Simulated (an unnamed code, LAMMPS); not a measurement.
# Amorphous Zn20Hg10Se19S11 (60 atoms): cheaper and dearer calculations compared, part 3 of 3

One fixed geometry of amorphous Zn20Hg10Se19S11 (60 atoms) is solved on a ladder of settings. A setting counts as converged where the r.m.s. difference of forces stays under 1 % of the r.m.s. force.

unnamed code; Kohn-Sham DFT, PBE, PAW (set soft_2, large core), plane waves.

The cell: 20 Zn, 10 Hg, 19 Se and 11 S. The quench rate of 100 K/ps far exceeds what a furnace or splat quench reaches. The starting topology of bonds comes from the classical model. Only the Γ point is sampled in the main run, in a cell whose shortest periodic width is 11 Å. The levels lack spin–orbit coupling.

So far. Step 9 (Cutoff 350 eV): Forces differ from the reference by 2.4 meV/Å r.m.s., 0.47 % of their size, within a tolerance of 1 %; the energy by +4.4 meV/atom and the pressure by +0.038 GPa. Step 10 (Another try, on a changed input): The fault in the input: a cutoff far too low (basis.ecutwfc = "80 eV"). The fix is to take out basis.ecutwfc.

## 11. Other settings

PBEsol restores the gradient expansion of exchange for slowly varying densities and usually gives shorter bonds in solids than PBE. Changed here: hamiltonian.xc = "pbesol", scf.occupations.method = "tetrahedron" and scf.occupations.width removed.

This step: Kohn-Sham DFT, PBEsol, PAW (set soft_2, large core), plane waves (unnamed code).

Input file input.yaml:

```yaml
crystal:
  lattice:
    - [11.2355, 0.0, 0.0]
    - [0.0, 11.2355, 0.0]
    - [0.0, 0.0, 11.2355]
  atoms:
    [... the 60 atom lines of step 3 ...]
kpoints:
  mp_grid: { grid: [1, 1, 1] }
hamiltonian:
  xc: pbesol
  pseudopotentials: { kind: paw, core: large }
scf:
  occupations: { method: tetrahedron }
output:
  forces: true
  stress: true
  populations: intrinsic
  dos:
    method: { smearing: { sigma: 0.08 } }
    de: 0.1
    projected: { site_lists: { Hg: [Hg], S: [S], Se: [Se], Zn: [Zn] } }
  eigenvalues: true
```

The run is started by

```console
> dft run input.yaml --threads 4 --pin off --max-ram 8192MiB --backend cpu --events-out ev --progress --plain --runs-dir out
```

Numbers of over 12 decimals in the logs are rounded to 6 here.

The program printed:

```text
Warning: scf.occupations.method: one k-point leaves the tetrahedra no width, so the bands are filled by fermi_dirac at 0.0002 eV. In a gap the Fermi level, from which typed energy windows count, stands in the middle, and a product that sums over its own mesh keeps the tetrahedra and counts from the valence top. [...]
[...]
Crystal: 60 atoms, lattice volume = 1418.330 Å³
Basis set: ecut = 420 eV, 27633 PW (Γ), exchange–correlation on 160×160×160 points (8 copies of the dense FFT grid, shifted against one another)
Bands: 330, of which v1, the nominal top of the filled ones, is band 270 counted from 1 (269 counted from 0)
Symmetry: 1 space group operations
[...]
k-points: 1
[...]
SCF iter   1: F=—  HF=-232136.556190 eV  |F-HF|=—  |Δ(HF+E_count)|=         —  Δρ=3.69e-2  dr2=6.03e1  ethr=3.10e-3  ⟨swp⟩=8.0  Hψ=1601  notcnv=0  defer=39
[...]
SCF iter  23: F=—  HF=-232127.367591 eV  |F-HF|=—  |Δ(HF+E_count)|=   8.30e-8  Δρ=2.89e-6  dr2=4.81e-7  ethr=1.68e-10  ⟨swp⟩=2.0  Hψ=528  notcnv=0  defer=54
SCF iter  24: F=-232127.367591 eV  HF=-232127.367591 eV  |F-HF|=5.80e-8  |Δ(HF+E_count)|=   4.10e-9  Δρ=1.52e-6  dr2=9.60e-8  ethr=1.85e-11  ⟨swp⟩=14.0  Hψ=1861  notcnv=0
SCF 1 converged in 24 iterations: F = -232127.367591 eV  dr2 = 9.60e-8
[...]
SCF converged after 24 iterations
Free energy (F): -232127.367591 eV
[...]
Internal energy: -232127.367591 eV  (E = F + TS)
E sigma→0 (E₀):  -232127.367591 eV
Fermi energy:    6.445067 eV
[...]
Σ components = -232127.367591   (vs F -232127.367591, Δ=0.00e0)
--- Forces (eV/Å), atoms counted from 1 ---
  atom   1  Zn     0.09594925     0.27451801    -0.86700261
  atom   2  Zn    -0.52974195     0.04485208     0.24779824
  atom   3  Zn    -0.23834934     0.37685378    -0.47104297
  atom   4  Zn     0.11139167    -0.57112177     0.33901761
[...]
atom  60  S     -0.68846720    -0.69116570    -0.02780989
  max |Σ_I F_I| component: 1.18e-4 eV/Å
--- Stress (GPa, compression-positive) ---
       -1.459492       0.020889      -1.041243
        0.020889      -4.234608      -0.708062
       -1.041243      -0.708062      -2.272576
  P = ⅓ Tr σ = -2.6556 GPa (-26.556 kbar)
--- Band table (eV) ---
[...]
--- intrinsic populations: 60 sites ---
  site symbol       q [e]
     0     Zn     10.8478
     1     Zn     10.7878
     2     Zn     11.0478
[...]
59      S      7.2048
  spilling = 0.000000 (of n_electrons = 540.000000)
```

It took 28 s on 4 threads of Arm Neoverse V2, shared host; peak memory 1.7 GiB; 1.8 min of CPU time.

Notices of the run: tetrahedra set aside.

The program set the tetrahedra aside and kept another filling, so they aren't tested. Forces differ from the reference by 60 meV/Å r.m.s., 12 % of their size; the pressure by -3.2 GPa.

## 12. Cost against change

Differences are against the plane-wave reference (Kohn-Sham DFT, PBE, PAW (set soft_2, large core), plane waves), whose r.m.s. force component is 0.510 eV/Å. Energies are set beside the reference only for runs with its functional, potentials and electron count. The program adds a Pulay correction for the finite basis to its stress, so pressure follows the cutoff otherwise than in a code without one. Times are for 4 threads of Arm Neoverse V2, shared host. The reference's time includes ELF and grids, which some other runs skip.

| run | Δ force, r.m.s. (meV/Å) | share of r.m.s. force (%) | Δ energy (meV/atom) | Δ pressure (GPa) | cycles | time | host memory (GiB) |
| --- | --- | --- | --- | --- | --- | --- | --- |
| reference | - | - | - | - | 20 | 34 s | 1.8 |
| functional r2SCAN (small core, 500 eV) | 91.9 | 18.0 | - | -1.83 | 17 | 91 s | 4.7 |
| dispersion D3(BJ) | 7.12 | 1.40 | - | -2.30 | 20 | 29 s | 1.8 |
| cutoff 500 eV | 0.327 | 0.0642 | -1.19 | -0.0062 | 20 | 38 s | 2.2 |
| small-core PAW | 1.46 | 0.286 | - | 0.0021 | 16 | 34 s | 2.3 |
| k-mesh 2×2×2 | 82.7 | 16.2 | 0.298 | -0.1 | 17 | 3.6 min | 6.3 |
| cutoff 350 eV | 2.41 | 0.472 | 4.41 | 0.0382 | 19 | 22 s | 1.4 |
| hamiltonian.xc = "pbesol", scf.occupations.method = "tetrahedron" and scf.occupations.width removed | 59.8 | 11.7 | - | -3.22 | 24 | 28 s | 1.7 |

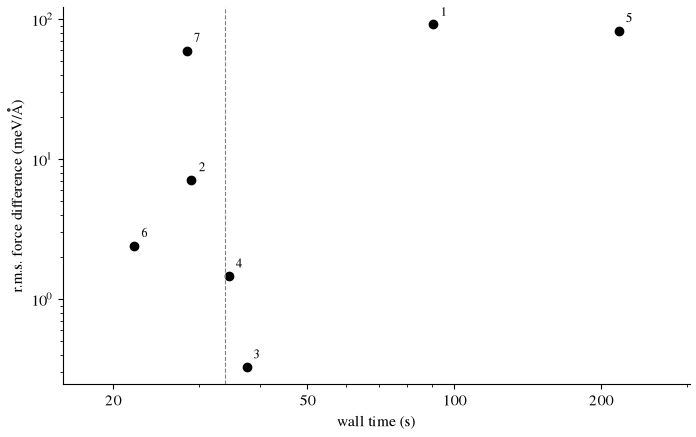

Force difference from the reference against wall time; the dashed line marks the reference's time. Points: 1 functional r2SCAN (small core, 500 eV); 2 dispersion D3(BJ); 3 cutoff 500 eV; 4 small-core PAW; 5 k-mesh 2×2×2; 6 cutoff 350 eV; 7 hamiltonian.xc = "pbesol", scf.occupations.method = "tetrahedron" and scf.occupations.width removed.

## 13. What the reference run shows

With the settings judged, the reference run is read for its physics.

Length of the force by element:

| element | coordination | atoms | mean length of the force (eV/Å) | spread | least | most |
| --- | --- | --- | --- | --- | --- | --- |
| Hg | all | 10 | 0.848 | 0.607 | 0.230 | 2.42 |
| S | all | 11 | 1.03 | 0.381 | 0.462 | 1.84 |
| Se | all | 19 | 0.688 | 0.240 | 0.269 | 1.26 |
| Zn | all | 20 | 0.615 | 0.496 | 0.124 | 2.60 |

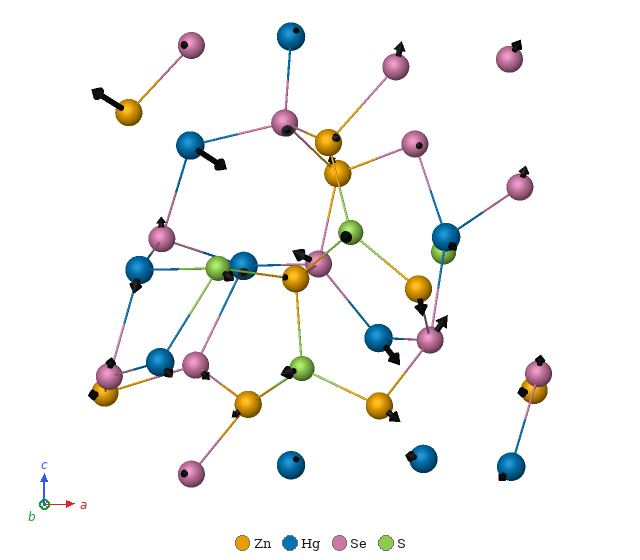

Forces as arrows; the longest in the cell is 2.60 eV/Å. Drawn is a slice 7 Å thick, seen along the normal of the ac plane. Bonds to atoms that aren't drawn are left out.

States in the cell by windows of 1 eV, zero at the Fermi level; the larger projections on atomic orbitals stand beside the total:

| from (eV) | to (eV) | total | Zn d | Se p | Hg d | S p | Zn s | Se s |
| --- | --- | --- | --- | --- | --- | --- | --- | --- |
| -15 | -14 | 2.7 | 0.0 | 0.0 | 0.0 | 0.0 | 0.4 | 1.1 |
| -14 | -13 | 26.6 | 0.4 | 0.2 | 0.4 | 0.1 | 2.0 | 14.9 |
| -13 | -12 | 29.1 | 0.7 | 0.3 | 0.4 | 0.2 | 1.1 | 17.1 |
| -12 | -11 | 1.6 | 0.0 | 0.0 | 0.0 | 0.0 | 0.0 | 0.2 |
| -11 | -9 | 0.0 | 0.0 | 0.0 | 0.0 | 0.0 | 0.0 | 0.0 |
| -9 | -8 | 2.3 | 1.1 | 0.0 | 1.1 | 0.0 | 0.1 | 0.0 |
| -8 | -7 | 176.8 | 130.6 | 5.8 | 33.4 | 4.3 | 1.2 | 0.2 |
| -7 | -6 | 121.4 | 58.9 | 2.6 | 56.4 | 1.0 | 0.7 | 0.7 |
| -6 | -5 | 27.0 | 2.6 | 6.6 | 2.8 | 5.9 | 4.4 | 0.7 |
| -5 | -4 | 29.4 | 1.6 | 10.4 | 1.6 | 7.6 | 3.9 | 0.8 |
| -4 | -3 | 32.4 | 1.2 | 16.1 | 1.0 | 10.5 | 1.0 | 0.3 |
| -3 | -2 | 37.9 | 1.3 | 19.4 | 1.0 | 13.0 | 0.7 | 0.3 |
| -2 | -1 | 35.3 | 0.9 | 21.4 | 0.9 | 8.2 | 0.9 | 0.4 |
| -1 | 0 | 19.5 | 0.2 | 10.6 | 0.3 | 4.7 | 0.8 | 0.2 |
| 0 | 1 | 15.8 | 0.1 | 6.7 | 0.2 | 2.5 | 1.9 | 0.2 |
| 1 | 2 | 16.0 | 0.1 | 3.3 | 0.1 | 1.8 | 4.1 | 0.3 |
| 2 | 3 | 20.4 | 0.0 | 3.0 | 0.0 | 1.7 | 6.2 | 0.3 |
| 3 | 4 | 26.5 | 0.0 | 2.4 | 0.0 | 1.3 | 4.3 | 0.2 |

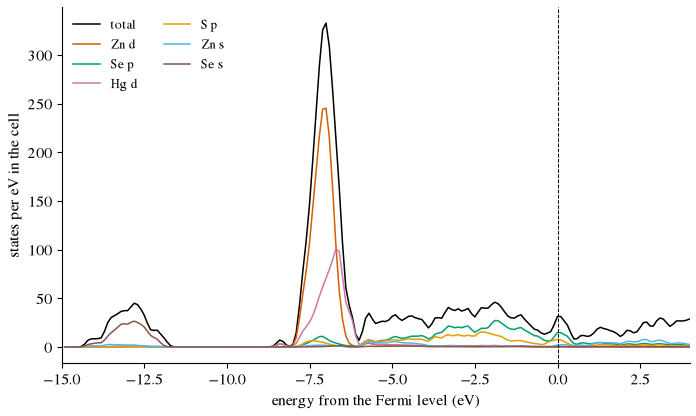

Total and projected density of states, with the broadening of the input.

The levels nearest the highest filled one (over half full), pooled over k-points and spins:

| level less the highest filled one (eV) | occupation |
| --- | --- |
| -0.599 | 2 |
| -0.554 | 2 |
| -0.352 | 2 |
| -0.232 | 2 |
| -0.0603 | 1.92 |
| 0 | 1.34 |
| 0.0421 | 0.545 |
| 0.0738 | 0.19 |
| 0.142 | 0.014 |
| 0.268 | 0 |
| 0.283 | 0 |
| 0.396 | 0 |

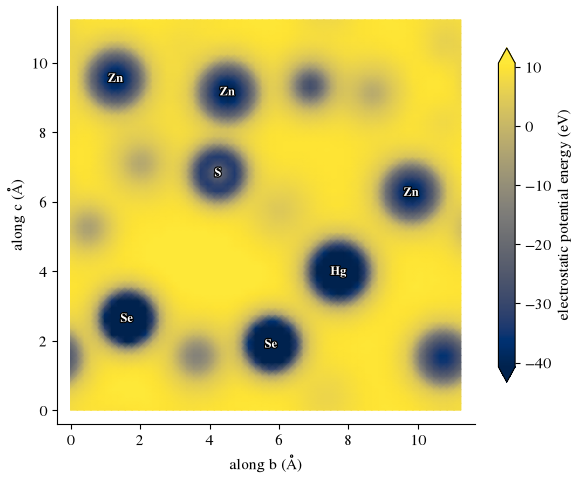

Electrostatic potential energy in the bc plane at fractional x = 0.447, with atoms of Zn and Hg and Se and S within 0.2 Å of it. With pseudopotentials it is smooth inside the atoms' cores, unlike the true potential. The map starts off the cell's origin, so that atoms lie inside it.

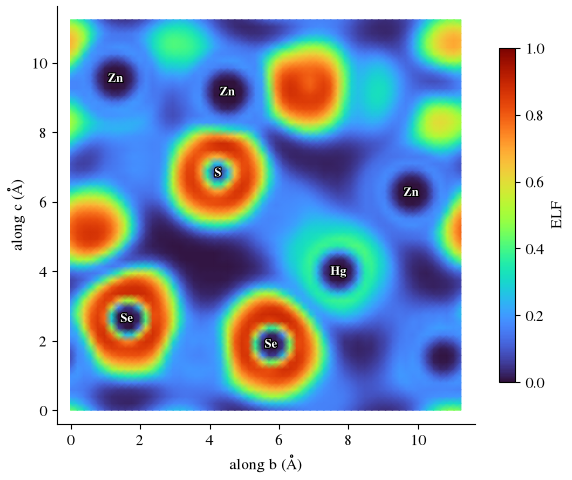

ELF in the bc plane at fractional x = 0.447, with atoms of Zn and Hg and Se and S within 0.2 Å of it. It is the smooth field of the valence electrons, not physical close to the nuclei. The map starts off the cell's origin, so that atoms lie inside it.

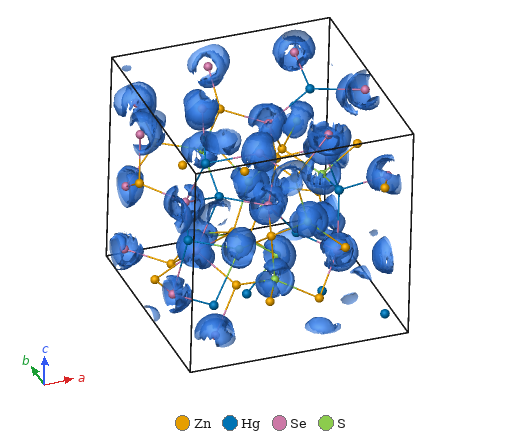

Surface of ELF = 0.84. Bonds to atoms that aren't drawn are left out.

Within 0.4 eV of the Fermi level the largest share is Se p (50 % of the projected weight).

## 14. Distances and neighbours

Bonds and neighbours are counted at the geometry of the runs.

Density 6.05 g/cm³, 23.64 Å³ an atom.

Pair distribution functions g(r), in bins of 0.2 Å:

| r (Å) | total | Zn-Zn | Zn-Se | Zn-S | Zn-Hg | Se-Se | Se-S |
| --- | --- | --- | --- | --- | --- | --- | --- |
| 2.20 | 0.12 | 0.00 | 0.00 | 0.99 | 0.00 | 0.00 | 0.00 |
| 2.40 | 2.10 | 0.00 | 3.97 | 9.84 | 0.52 | 0.00 | 0.00 |
| 2.60 | 2.01 | 0.00 | 4.46 | 3.47 | 0.00 | 0.00 | 0.41 |
| 2.80 | 0.89 | 0.37 | 0.80 | 0.32 | 0.74 | 0.00 | 0.00 |
| 3.00 | 0.71 | 0.32 | 0.52 | 0.57 | 0.30 | 0.69 | 0.32 |
| 3.20 | 0.49 | 1.07 | 0.00 | 0.00 | 0.27 | 0.91 | 0.00 |
| 3.40 | 0.57 | 1.23 | 0.00 | 0.00 | 0.50 | 1.62 | 0.22 |
| 3.60 | 0.99 | 1.09 | 0.11 | 0.58 | 1.75 | 1.69 | 0.84 |
| 3.80 | 1.12 | 2.15 | 0.52 | 0.54 | 0.98 | 0.86 | 1.89 |
| 4.00 | 1.86 | 2.98 | 0.85 | 1.79 | 2.12 | 2.53 | 3.39 |
| 4.20 | 1.55 | 1.60 | 1.69 | 1.59 | 1.75 | 2.51 | 1.25 |
| 4.40 | 1.02 | 0.58 | 1.07 | 1.05 | 1.92 | 0.97 | 1.26 |
| 4.60 | 0.98 | 1.33 | 0.78 | 0.59 | 1.19 | 1.48 | 1.02 |
| 4.80 | 0.91 | 0.86 | 1.55 | 0.80 | 1.46 | 0.68 | 0.59 |
| 5.00 | 0.76 | 0.23 | 0.71 | 0.71 | 0.91 | 0.74 | 1.09 |
| 5.20 | 0.87 | 0.73 | 0.93 | 0.66 | 1.04 | 0.34 | 1.01 |
| 5.40 | 0.71 | 0.67 | 0.82 | 0.80 | 0.49 | 0.54 | 0.46 |

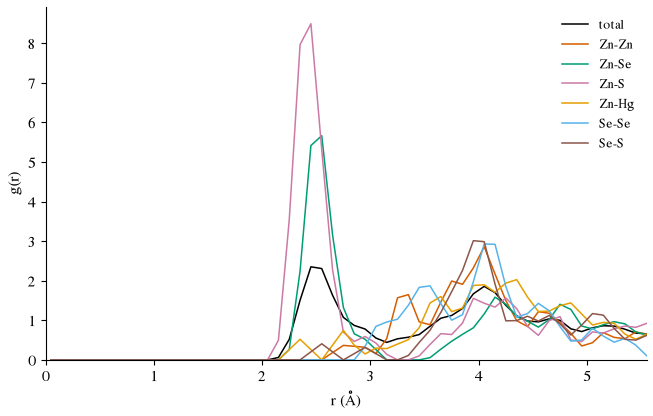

Pair distribution functions, lightly smoothed.

The surroundings of Zn20, which bears the longest force, nearest first, numbered as they follow in the input and with coordinates relative to it.

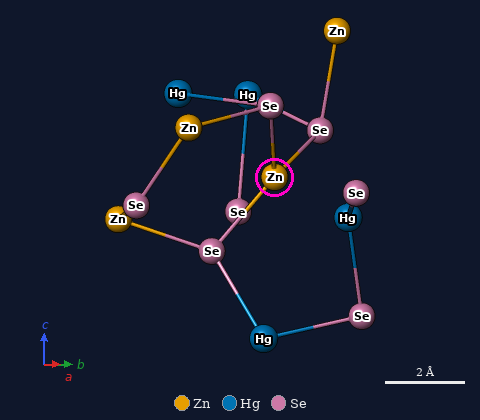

The atoms of the table, within 4.2 Å (arrows a, b, c point along x, y, z); some may hide others; the central atom is ringed.

| atom | x | y | z | distance (Å) | Fx | Fy | Fz (eV/Å) |
| --- | --- | --- | --- | --- | --- | --- | --- |
| Zn20 | 0.00 | 0.00 | 0.00 | 0.00 | -1.71 | -1.59 | 1.15 |
| Hg21 | 1.70 | 1.26 | -0.98 | 2.33 | 1.63 | 1.40 | -1.13 |
| Se33 | -1.14 | 1.83 | 1.18 | 2.46 | 0.36 | 0.40 | 0.55 |
| Se40 | -1.08 | -1.20 | -1.91 | 2.50 | 0.15 | -0.18 | 0.62 |
| Se44 | 1.57 | -0.92 | 1.83 | 2.58 | -0.21 | -0.29 | 0.04 |
| Hg23 | -1.37 | -2.09 | 2.08 | 3.25 | -0.28 | 0.23 | -0.36 |
| Se35 | -3.69 | 0.81 | -0.94 | 3.89 | 0.07 | -0.26 | -0.01 |
| Zn13 | 1.87 | -3.38 | 1.26 | 4.06 | -0.13 | 0.38 | -0.30 |
| Hg30 | -3.46 | 0.91 | 2.03 | 4.11 | -0.54 | -0.43 | 0.15 |
| Hg26 | 0.25 | -0.36 | -4.10 | 4.12 | -0.21 | -0.50 | -0.70 |
| Zn11 | -2.08 | -3.37 | -1.14 | 4.12 | 0.23 | -0.57 | 0.28 |
| Se39 | 4.10 | 0.29 | -0.32 | 4.12 | 0.19 | 0.73 | -0.46 |
| Se47 | 1.01 | 2.03 | -3.49 | 4.16 | -0.02 | 0.05 | 0.59 |
| Se32 | 0.39 | -4.09 | -0.75 | 4.17 | -0.45 | -0.43 | -0.15 |
| Zn12 | -0.49 | 1.94 | 3.72 | 4.22 | -0.43 | 0.46 | -0.11 |

## 15. Results

| Item | Value |
| --- | --- |
| free energy per atom | -3923.1194 eV/atom |
| pressure | 0.5629 GPa |
| r.m.s. force component | 0.5095 eV/Å |
| wall time of the 9 DFT runs | 8.3 min |

**Reading.** Tightening the reference moves its forces by 0.064 % with a cutoff of 500 eV and 16 % with the k-mesh 2×2×2, so it isn't converged in k-sampling. Of the other numerical variants, cutoff 350 eV (0.47 %) stays within 1 % of the reference. Among the changes of functional, dispersion, potentials or spin set against this reference that can be judged, dispersion D3(BJ) moves the forces most, by 7.1 meV/Å r.m.s. (1.4 %). Left aside here: functional r2SCAN (small core, 500 eV) (92 meV/Å) and hamiltonian.xc = "pbesol", scf.occupations.method = "tetrahedron" and scf.occupations.width removed (60 meV/Å).

Counting bands leaves a spacing of only 0.042 eV (at Γ alone), which the smearing bridges: 4 levels are partly filled by over 2 %, so a gap, if any, is small at this level.

Caveats: The force components of 0.51 eV/Å r.m.s. come partly from thermal motion and partly from the difference between the classical potential and DFT. The pressure of a single frame lacks the kinetic term.

[Logs are printed without paths, hosts, clocks, repeated set-up lines and the standing remarks that a program may print on its own settings, such as how far it seeks lower states.]

[Hosts, paths, dates, database ids (printed as entryN), source tags and the programs' standing remarks are cut or masked in the printed files.]
